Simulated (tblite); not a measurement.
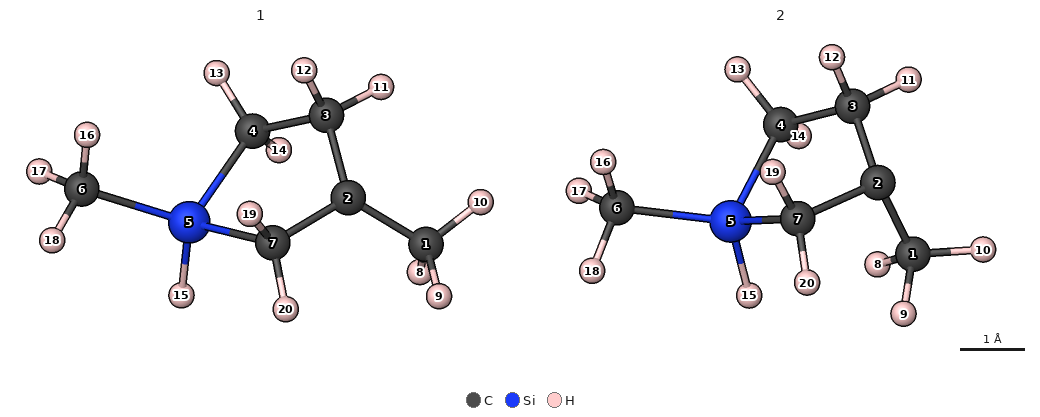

Two geometries of C₆H₁₃Si (multiplicity 2), drawn at one scale. One is the start of a relaxation, the other its converged end. Style: ball-and-stick. Shown at a tilt.

The calculation used tblite 0.8.0, GFN2-xTB geometry optimisation, gas phase. 

Which of the two is the end point?

Answer. Structure 1 is the relaxed one. The largest move after the best rigid fit is that of H8, 1.01 Å. By element the largest moves are H 1.01 Å, C 0.60 Å, Si 0.36 Å. Among the contacts that change: C3–C4 1.488 → 1.551 Å, Si5–C6 1.840 → 1.899 Å, C2–C7 1.531 → 1.477 Å, Si5–C7 1.887 → 1.933 Å. Among the angles between lasting bonds that change: C1–C2–C7 105.1° → 121.3°, H19–C7–H20 114.6° → 107.4°, C3–C4–H14 115.2° → 108.8°. Over 121 geometry steps the energy falls by 86.0 kJ/mol. Cost: 0.71 s on 1 thread of Arm Neoverse V2, with other jobs on the host.
